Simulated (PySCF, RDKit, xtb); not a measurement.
# Solving C2H4B+, step by step, part 4 of 4

Only the formula C2H4B+ is given (charge +1). Aim: find the structure of lowest free energy at 400 K, then its properties.

xtb, the unnamed code and PySCF; isolated molecules. Earlier steps stand in the parts before.

## (14) Electronic excitations (TD-B3LYP/def2-SVPD)

An in-house driver calls PySCF's response routines at TD-B3LYP/def2-SVPD; it has no typed input.

What it wrote:

```text
coarse grid: 5744 points
cycle   1  E = -102.9804679412  dE =  3.925e-01  |g| = 2.784e-01  |ddm| = 3.857e+00
cycle   2  E = -102.9551922149  dE =  2.528e-02  |g| = 3.990e-01  |ddm| = 8.967e-01
cycle   3  E = -103.0047723003  dE = -4.958e-02  |g| = 8.172e-02  |ddm| = 6.050e-01
cycle   4  E = -103.0063709845  dE = -1.599e-03  |g| = 3.596e-02  |ddm| = 1.062e-01
cycle   5  E = -103.0067138731  dE = -3.429e-04  |g| = 7.141e-03  |ddm| = 5.443e-02
cycle   6  E = -103.0067315995  dE = -1.773e-05  |g| = 9.330e-04  |ddm| = 1.447e-02
cycle   7  E = -103.0067318613  dE = -2.619e-07  |g| = 1.915e-04  |ddm| = 1.732e-03
final grid: 55112 points
cycle   8  E = -103.0287647846  dE = -1.422e-05  |g| = 3.313e-03  |ddm| = 5.533e-02
cycle   9  E = -103.0287618600  dE =  2.925e-06  |g| = 4.546e-03  |ddm| = 8.496e-03
cycle  10  E = -103.0287678288  dE = -5.969e-06  |g| = 6.951e-04  |ddm| = 5.295e-03
cycle  11  E = -103.0287679882  dE = -1.595e-07  |g| = 1.871e-04  |ddm| = 1.091e-03
cycle  12  E = -103.0287679968  dE = -8.573e-09  |g| = 3.095e-05  |ddm| = 2.332e-04
cycle  13  E = -103.0287679971  dE = -3.149e-10  |g| = 7.320e-06  |ddm| = 7.277e-05
converged SCF energy = -103.0287679971

Static polarisability (au): isotropic 32.945, principal 21.868 29.053 47.915

Singlet excitations
state   eV       nm        f      main configurations
  1   4.7190    262.7   0.00021   H->L+1 1.00
  2   5.6479    219.5   0.00001   H-1->L 0.99
  3   5.7557    215.4   0.25279   H->L 0.92
  4   6.4848    191.2   0.00782   H-1->L+1 0.95
  5   7.4718    165.9   0.00313   H-2->L 0.99
  6   8.3256    148.9   0.02522   H-2->L+1 0.84, H-3->L+1 0.12
  7   8.3547    148.4   0.00311   H-3->L 0.93
  8   9.3111    133.2   0.14288   H->L+2 0.82

Triplet excitations (Tamm-Dancoff, eV): 3.2381 4.4717 5.1578
```

Wall time 13 s (2 threads of Intel Xeon at 2.50GHz (Skylake/Cascade Lake), shared host); peak memory 0.33 GiB.

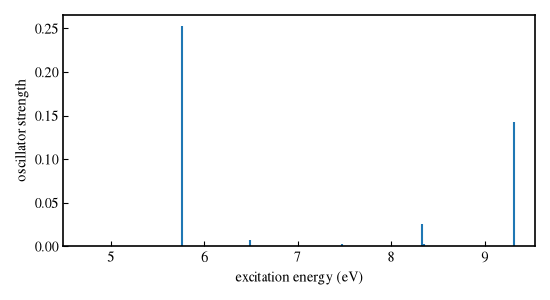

Vertical excitations as sticks.

The roots found:

```csv
excited state,energy (eV),strength
1,4.719,0.0002
2,5.648,0.0000
3,5.756,0.2528
4,6.485,0.0078
5,7.472,0.0031
6,8.326,0.0252
7,8.355,0.0031
8,9.311,0.1429
```

## (15) NMR shieldings (GIAO PBE0/pcSseg-1)

An in-house driver calls PySCF's response routines at GIAO PBE0/pcSseg-1; it has no typed input.

What it wrote:

```text
coarse grid: 5744 points
cycle   1  E = -102.8990596088  dE =  4.269e-01  |g| = 2.565e-01  |ddm| = 2.164e+00
cycle   2  E = -102.8909930399  dE =  8.067e-03  |g| = 3.154e-01  |ddm| = 5.024e-01
cycle   3  E = -102.9210699011  dE = -3.008e-02  |g| = 6.426e-02  |ddm| = 2.669e-01
cycle   4  E = -102.9220100009  dE = -9.401e-04  |g| = 2.899e-02  |ddm| = 5.475e-02
cycle   5  E = -102.9222162635  dE = -2.063e-04  |g| = 6.993e-03  |ddm| = 2.448e-02
cycle   6  E = -102.9222321005  dE = -1.584e-05  |g| = 8.500e-04  |ddm| = 6.936e-03
cycle   7  E = -102.9222322943  dE = -1.938e-07  |g| = 1.695e-04  |ddm| = 8.140e-04
final grid: 55112 points
cycle   8  E = -102.9393586410  dE = -1.296e-05  |g| = 4.365e-03  |ddm| = 1.385e-02
cycle   9  E = -102.9393563129  dE =  2.328e-06  |g| = 5.216e-03  |ddm| = 6.205e-03
cycle  10  E = -102.9393636874  dE = -7.375e-06  |g| = 8.454e-04  |ddm| = 3.765e-03
cycle  11  E = -102.9393639179  dE = -2.304e-07  |g| = 2.340e-04  |ddm| = 8.237e-04
cycle  12  E = -102.9393639312  dE = -1.336e-08  |g| = 3.720e-05  |ddm| = 1.600e-04
cycle  13  E = -102.9393639316  dE = -3.930e-10  |g| = 7.170e-06  |ddm| = 3.518e-05
converged SCF energy = -102.9393639316

GIAO shielding tensors (ppm)
atom      isotropic    diamagn.    paramagn.     s11        s22        s33       span
  0 C       63.713     262.066    -198.353    -34.856     68.087    157.908    192.763
  1 C      -30.485     257.722    -288.206   -198.892    -80.898    188.337    387.229
  2 B        8.473     198.371    -189.898    -73.340    -33.979    132.738    206.077
  3 H       25.117      25.228      -0.111     23.714     24.325     27.312      3.598
  4 H       23.415      25.341      -1.925     21.526     23.526     25.194      3.669
  5 H       21.625      27.711      -6.086     16.028     22.966     25.882      9.854
  6 H       21.796      31.899     -10.103     15.252     24.200     25.936     10.684
```

Wall time 10 s (2 threads of Intel Xeon at 2.50GHz (Skylake/Cascade Lake), shared host); peak memory 0.28 GiB.

Isotropic shieldings (absolute, not shifts):

```csv
atoms,shielding (ppm)
C1,63.7
C2,-30.5
B3,8.5
H4,25.12
H5,23.42
H6,21.63
H7,21.80
```

## (16) One electron fewer at the same geometry (PBE0/def2-TZVPD)

The input, mol.xyz:

```xyz
7

C     -2.052179     0.535823    -1.365299
C     -1.415783     1.339738    -0.471552
B     -2.340353    -0.843760    -1.045598
H     -2.571793    -1.970459    -0.774933
H     -2.356111     0.927426    -2.344467
H     -1.200490     2.381770    -0.717620
H     -1.094852     0.995148     0.513363
```

The input, job.py:

```python
from pyscf import gto, dft

molecule = gto.M(
    atom='mol.xyz',
    basis='def2-tzvpd',
    charge=2,
    spin=1,
    verbose=3,
    max_memory=3720,
)

mf = dft.UKS(molecule, xc='pbe0')
mf = mf.density_fit(auxbasis='def2-universal-jkfit')
mf.conv_tol = 1e-09
mf.max_cycle = 100
mf.grids.level = 3
mf.kernel()
if not mf.converged:
    mf = mf.newton().run(mf.mo_coeff, mf.mo_occ)
for _ in range(3):
    mo, _, stable, _ = mf.stability(return_status=True)
    if stable:
        break
    mf.kernel(mf.make_rdm1(mo, mf.mo_occ))

e_final = mf.e_tot
print('Final energy', e_final)
```

Started as:

```
$ OMP_NUM_THREADS=2 python job.py
```

What it wrote:

```text
WARN: HOMO -0.347039531528033 >= LUMO -0.347039531528033

converged SCF energy = -102.336476895362  <S^2> = 0.75235911  2S+1 = 2.0023577
<class 'pyscf.df.df_jk.DFUKS'> wavefunction is stable in the internal stability analysis
Final energy -102.33647689536195
```

Run time: 2.5 min. Hardware: 2 threads of Intel Xeon at 2.50GHz (Skylake/Cascade Lake), shared host; peak memory 0.62 GiB.

## (17) One electron more at the same geometry (PBE0/def2-TZVPD)

The input, run.py:

```python
from pyscf import gto, dft

mol = gto.M(
    atom=[
    ('C', (-2.052179, 0.535823, -1.365299)),
    ('C', (-1.415783, 1.339738, -0.471552)),
    ('B', (-2.340353, -0.843760, -1.045598)),
    ('H', (-2.571793, -1.970459, -0.774933)),
    ('H', (-2.356111, 0.927426, -2.344467)),
    ('H', (-1.200490, 2.381770, -0.717620)),
    ('H', (-1.094852, 0.995148, 0.513363)),
],
    verbose=3,
    max_memory=3720,
    basis='def2-tzvpd',
    spin=1,
)

calc0 = dft.UKS(mol, xc='pbe0')
calc0 = calc0.density_fit(auxbasis='def2-universal-jkfit')
calc0.max_cycle = 100
calc0.grids.level = 3
calc0.conv_tol = 1e-09
calc0.kernel()
if not calc0.converged:
    calc0 = calc0.newton().run(calc0.mo_coeff, calc0.mo_occ)
for _ in range(3):
    mo, _, stable, _ = calc0.stability(return_status=True)
    if stable:
        break
    calc0.kernel(calc0.make_rdm1(mo, calc0.mo_occ))

e_tot = calc0.e_tot
print(f'total energy: {e_tot:.8f} hartree')
```

Started as:

```
$ OMP_NUM_THREADS=2 python run.py
```

What it wrote:

```text
WARN: HOMO -0.148573438070724 >= LUMO -0.148573438070724

converged SCF energy = -103.245695646992  <S^2> = 0.78056046  2S+1 = 2.0303305
<class 'pyscf.df.df_jk.DFUKS'> wavefunction is stable in the internal stability analysis
total energy: -103.24569565 hartree
```

It took 2.1 min on 2 threads of Intel Xeon at 2.50GHz (Skylake/Cascade Lake), shared host; peak memory 0.62 GiB.

## (18) The triplet at the same geometry (PBE0/def2-TZVPD)

The input, input.py:

```python
from pyscf import gto, dft

molecule = gto.Mole()
molecule.atom = [
    ('C', (-2.052179, 0.535823, -1.365299)),
    ('C', (-1.415783, 1.339738, -0.471552)),
    ('B', (-2.340353, -0.843760, -1.045598)),
    ('H', (-2.571793, -1.970459, -0.774933)),
    ('H', (-2.356111, 0.927426, -2.344467)),
    ('H', (-1.200490, 2.381770, -0.717620)),
    ('H', (-1.094852, 0.995148, 0.513363)),
]
molecule.charge = 1
molecule.verbose = 3
molecule.spin = 2
molecule.max_memory = 3720
molecule.basis = 'def2-tzvpd'
molecule.build()

mf = dft.UKS(molecule, xc='pbe0')
mf = mf.density_fit(auxbasis='def2-universal-jkfit')
mf.max_cycle = 100
mf.conv_tol = 1e-09
mf.grids.level = 3
mf.kernel()
if not mf.converged:
    mf = mf.newton().run(mf.mo_coeff, mf.mo_occ)
for _ in range(3):
    mo, _, stable, _ = mf.stability(return_status=True)
    if stable:
        break
    mf.kernel(mf.make_rdm1(mo, mf.mo_occ))

e_final = mf.e_tot
print('Final energy', e_final)
```

Started as:

```
$ OMP_NUM_THREADS=2 python input.py
```

What it wrote:

```text
WARN: HOMO -0.148573438070724 >= LUMO -0.347039531528033

WARN: HOMO -0.462256334234464 >= LUMO -0.486069972198322

WARN: HOMO -0.443795965654818 >= LUMO -0.452982307997544

WARN: HOMO -0.441718196003762 >= LUMO -0.448693853810077

WARN: HOMO -0.444738211719315 >= LUMO -0.450975305494364

WARN: HOMO -0.444753790571362 >= LUMO -0.450432190725543

WARN: HOMO -0.444879920903507 >= LUMO -0.450698069006556

WARN: HOMO -0.444904751713491 >= LUMO -0.450648720206555

WARN: HOMO -0.444891378857918 >= LUMO -0.450644856355449

WARN: HOMO -0.444890994015577 >= LUMO -0.450645374996089

WARN: HOMO -0.444891050860168 >= LUMO -0.45064520071384

converged SCF energy = -102.873109782729  <S^2> = 2.0073161  2S+1 = 3.0048735
<class 'pyscf.df.df_jk.DFUKS'> wavefunction is stable in the internal stability analysis
Final energy -102.87310978272947
```

Run time: 2.1 min. Hardware: 2 threads of Intel Xeon at 2.50GHz (Skylake/Cascade Lake), shared host; peak memory 0.62 GiB.

## (19) Stability of the closed-shell solution (PBE0/def2-SVP)

The input, input.py:

```python
from pyscf import gto, dft

mol = gto.M(
    atom=[
    ('C', (-2.052179, 0.535823, -1.365299)),
    ('C', (-1.415783, 1.339738, -0.471552)),
    ('B', (-2.340353, -0.843760, -1.045598)),
    ('H', (-2.571793, -1.970459, -0.774933)),
    ('H', (-2.356111, 0.927426, -2.344467)),
    ('H', (-1.200490, 2.381770, -0.717620)),
    ('H', (-1.094852, 0.995148, 0.513363)),
],
    verbose=3,
    basis='def2-svp',
    charge=1,
    max_memory=3720,
)

mf = dft.RKS(mol, xc='pbe0')
mf = mf.density_fit(auxbasis='def2-universal-jkfit')
mf.max_cycle = 100
mf.grids.level = 3
mf.kernel()
if not mf.converged:
    mf = mf.newton().run(mf.mo_coeff, mf.mo_occ)

e_final = mf.e_tot
print(f'total energy: {e_final:.8f} hartree')
mo_i, mo_e, stable_i, stable_e = mf.stability(internal=True, external=True, return_status=True)
print('stable: internal', stable_i, 'external', stable_e)
```

Started as:

```
$ OMP_NUM_THREADS=2 python input.py
```

What it wrote:

```text
converged SCF energy = -102.877103268673
total energy: -102.87710327 hartree
<class 'pyscf.df.df_jk.DFRKS'> wavefunction is stable in the internal stability analysis
<class 'pyscf.df.df_jk.DFRKS'> wavefunction is stable in the real -> complex stability analysis
<class 'pyscf.df.df_jk.DFRKS'> wavefunction is stable in the RHF/RKS -> UHF/UKS stability analysis
stable: internal True external True
```

Wall time 44 s (2 threads of Intel Xeon at 2.50GHz (Skylake/Cascade Lake), shared host); peak memory 0.39 GiB.

## (20) Outcome

The summary covers parts 1 to 4.

| quantity | value |
| --- | --- |
| lowest structure found | [BH+]C=C, singlet, Cs |
| next finalist | B1[CH+]C1, singlet, 1.1 kcal/mol higher in G |
| share at equilibrium, among the finalists | 79.4 % |
| funnel | 21 starts, 13 minima at GFN2-xTB, 13 screening runs, 4 relaxed, 3 ranked |
| harmonic wavenumbers, lowest and highest (PBE0-D3(BJ)/pcseg-1) | 197 and 3279 cm⁻¹ |
| rotational constants, same geometry | 1.937, 0.3727, 0.3126 cm⁻¹ |
| lowest excitation (TD-B3LYP/def2-SVPD) | 4.72 eV (f = 0.000) |
| strongest of the states computed, same level | 5.76 eV (f = 0.253) |
| lowest triplet excitation, same level, Tamm-Dancoff | 3.24 eV |

What this shows: `[BH+]C=C` comes out lowest. Its margin of 1.1 kcal/mol is inside the likely error of CCSD(T)/def2-TZVP with harmonic terms (about 2 kcal/mol), so the order of the first two is not settled. HF/STO-3G, PBE0-D3(BJ)/pcseg-1 and HF/def2-TZVP already put its bonding pattern lowest among the structures in one piece; GFN2-xTB favours the singlet B[C+]=C (c460, not a finalist); r2SCAN-D4/def2-SVP and MP2/def2-TZVP favour the singlet B1[CH+]C1. The search is not exhaustive (a finite list of starts, one conformer a finalist), so a lower isomer can't be ruled out. Patterns outside the rules of the enumeration were met only by chance.
